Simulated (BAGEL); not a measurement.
# UHF/3-21G (density fitting with qzvpp-jkfit) run of AlH2O (SMILES [O][AlH2])

Aim: the vertical doublet–quartet gap of AlH2O at UHF/3-21G (density fitting with qzvpp-jkfit), from 2 runs. 

The calculation is run with BAGEL 1.2.2.

4 further runs of the same task are left out: 2 that didn't finish, 2 set aside as unsound or not needed.

## Step 1: Starting point

AlH2O: 4 atoms, total charge 0, spin state doublet. SMILES: `[O][AlH2]`. The shape is that of a PBE0-D4/def2-TZVP optimisation.

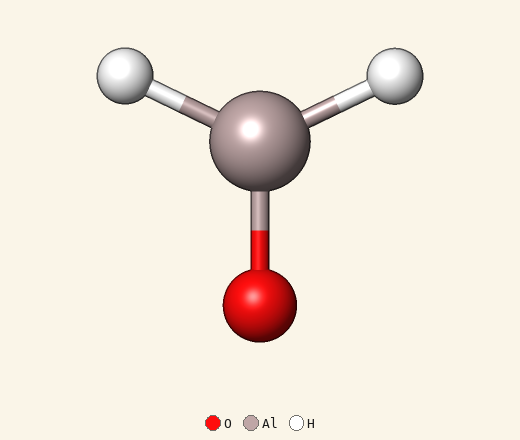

The structure, seen from a chosen angle (oxygen red, aluminium light grey, hydrogen white).

## Step 2: The energy at UHF/3-21G (density fitting with qzvpp-jkfit)

Contents of input.json:

```json
{ "bagel": [

{
  "title": "molecule",
  "basis": "3-21g",
  "df_basis": "qzvpp-jkfit",
  "angstrom": true,
  "geometry": [
    { "atom": "O", "xyz": [    0.062600,   -0.856300,    1.401400 ] },
    { "atom": "Al", "xyz": [    0.011300,    0.029900,   -0.080400 ] },
    { "atom": "H", "xyz": [   -1.149600,   -0.360800,   -1.076000 ] },
    { "atom": "H", "xyz": [    1.131100,    1.126800,   -0.265300 ] }
  ]
},
{ "title": "uhf", "nopen": 1 },
{ "title": "print", "file": "orbitals.molden", "orbitals": true }

]}
```

Command:

```console
$ BAGEL_NUM_THREADS=1 BAGEL input.json > input.out
```

Standard output:

```text
* using 1 threads per process

  ===============================================================
  ===============================================================

  *** Geometry ***

  { "atom" : "O", "xyz" : [      0.118297,     -1.618172,      2.648262 ] },
  { "atom" : "Al", "xyz" : [      0.021354,      0.056503,     -0.151934 ] },
  { "atom" : "H", "xyz" : [     -2.172429,     -0.681813,     -2.033345 ] },
  { "atom" : "H", "xyz" : [      2.137469,      2.129343,     -0.501344 ] },

  Number of auxiliary basis functions:      241

  Since a DF basis is specified, we compute 2- and 3-index integrals:
    o Being stored without compression. Storage requirement is 0.001 GB

  Number of basis functions:       26
  Number of electrons      :       23

    * METHOD: MOLECULE                             0.04

  *** Open-shell HF ***

  === Nuclear Repulsion ===
    43.7851309715

      * DIIS with orbital gradients will be used.

  === UHF iteration (3-21g) ===
      0       -315.63121083          0.14126174           0.00
      1       -314.80926470          0.27773316           0.00
      2       -314.69943357          0.28695279           0.00
      3       -316.09335903          0.02601750           0.00
      4       -316.14930629          0.01870131           0.00
      5       -316.17688359          0.00377889           0.00
      6       -316.17813086          0.00099979           0.00
      7       -316.17871989          0.00017859           0.00
      8       -316.17886045          0.00009686           0.00
      9       -316.17890852          0.00004837           0.00
     10       -316.17892979          0.00000793           0.00
     11       -316.17892984          0.00000208           0.00
     12       -316.17892986          0.00000112           0.00
     13       -316.17892987          0.00000052           0.00
     14       -316.17892987          0.00000014           0.00
     15       -316.17892987          0.00000008           0.00
     16       -316.17892987          0.00000004           0.00
     17       -316.17892987          0.00000003           0.00
     18       -316.17892987          0.00000002           0.00
     19       -316.17892987          0.00000001           0.00
     20       -316.17892987          0.00000000           0.00
    * SCF iteration converged.

    * S^2 (UHF) is 0.7564

    * Permanent dipole moment:
           (    0.021804,    -0.379529,     0.634845) a.u.

    * METHOD: UHF                                  0.14

    * METHOD: PRINT                                0.00

  ===============================================================
```

Wall time 0.3 s (1 thread of Arm Neoverse V1, shared host).

## Step 3: The quartet, same level

Contents of hf.json:

```json
{ "bagel": [

{
  "title": "molecule",
  "basis": "3-21g",
  "df_basis": "qzvpp-jkfit",
  "angstrom": true,
  "geometry": [
    { "atom": "O", "xyz": [    0.062600,   -0.856300,    1.401400 ] },
    { "atom": "Al", "xyz": [    0.011300,    0.029900,   -0.080400 ] },
    { "atom": "H", "xyz": [   -1.149600,   -0.360800,   -1.076000 ] },
    { "atom": "H", "xyz": [    1.131100,    1.126800,   -0.265300 ] }
  ]
},
{
  "title": "uhf",
  "nopen": 3
},
{
  "title": "print",
  "file": "orbitals.molden",
  "orbitals": true
}

]}
```

Command:

```console
$ BAGEL_NUM_THREADS=1 BAGEL hf.json > hf.out
```

Standard output:

```text
* using 1 threads per process

  ===============================================================
  ===============================================================

  *** Geometry ***

  { "atom" : "O", "xyz" : [      0.118297,     -1.618172,      2.648262 ] },
  { "atom" : "Al", "xyz" : [      0.021354,      0.056503,     -0.151934 ] },
  { "atom" : "H", "xyz" : [     -2.172429,     -0.681813,     -2.033345 ] },
  { "atom" : "H", "xyz" : [      2.137469,      2.129343,     -0.501344 ] },

  Number of auxiliary basis functions:      241

  Since a DF basis is specified, we compute 2- and 3-index integrals:
    o Being stored without compression. Storage requirement is 0.001 GB

  Number of basis functions:       26
  Number of electrons      :       23

    * METHOD: MOLECULE                             0.04

  *** Open-shell HF ***

  === Nuclear Repulsion ===
    43.7851309715

      * DIIS with orbital gradients will be used.

  === UHF iteration (3-21g) ===
      0       -315.65105357          0.09895917           0.00
      1       -315.68381665          0.11171288           0.00
      2       -315.72258958          0.11039086           0.00
      3       -315.92943851          0.01122623           0.00
      4       -315.94522410          0.00775027           0.00
      5       -315.95673325          0.00545588           0.00
      6       -315.96632882          0.00195305           0.00
      7       -315.96714728          0.00105089           0.00
      8       -315.96720608          0.00102177           0.00
      9       -315.96740538          0.00033014           0.00
     10       -315.96744557          0.00014928           0.00
     11       -315.96747957          0.00003691           0.00
     12       -315.96748105          0.00001280           0.00
     13       -315.96748109          0.00000370           0.00
     14       -315.96748109          0.00000370           0.00
     15       -315.96748109          0.00000356           0.00
     16       -315.96748108          0.00000305           0.00
     17       -315.96748108          0.00000151           0.00
     18       -315.96748108          0.00000044           0.00
     19       -315.96748108          0.00000025           0.00
     20       -315.96748108          0.00000012           0.00
     21       -315.96748108          0.00000009           0.00
     22       -315.96748108          0.00000005           0.00
     23       -315.96748108          0.00000003           0.00
     24       -315.96748108          0.00000003           0.00
     25       -315.96748108          0.00000001           0.01
     26       -315.96748108          0.00000001           0.00
    * SCF iteration converged.

    * S^2 (UHF) is 3.7576

    * Permanent dipole moment:
           (   -0.038717,     0.672710,    -1.125578) a.u.

    * METHOD: UHF                                  0.16

    * METHOD: PRINT                                0.00

  ===============================================================
```

Wall time 0.32 s (1 thread of Arm Neoverse V1, shared host).

## Step 4: Summary of results

At UHF/3-21G (density fitting with qzvpp-jkfit):

```
                                        quantity          value
                           doublet: total energy  -316.17893 Eh
                          doublet: dipole moment         1.88 D
                                   doublet: ⟨S²⟩          0.756
                           quartet: total energy  -315.96748 Eh
                          quartet: dipole moment         3.33 D
                                   quartet: ⟨S²⟩          3.758
vertical energy of the quartet above the doublet       5.754 eV
```

**Reading.** At this shape the quartet lies 5.75 eV (133 kcal/mol) above the doublet.
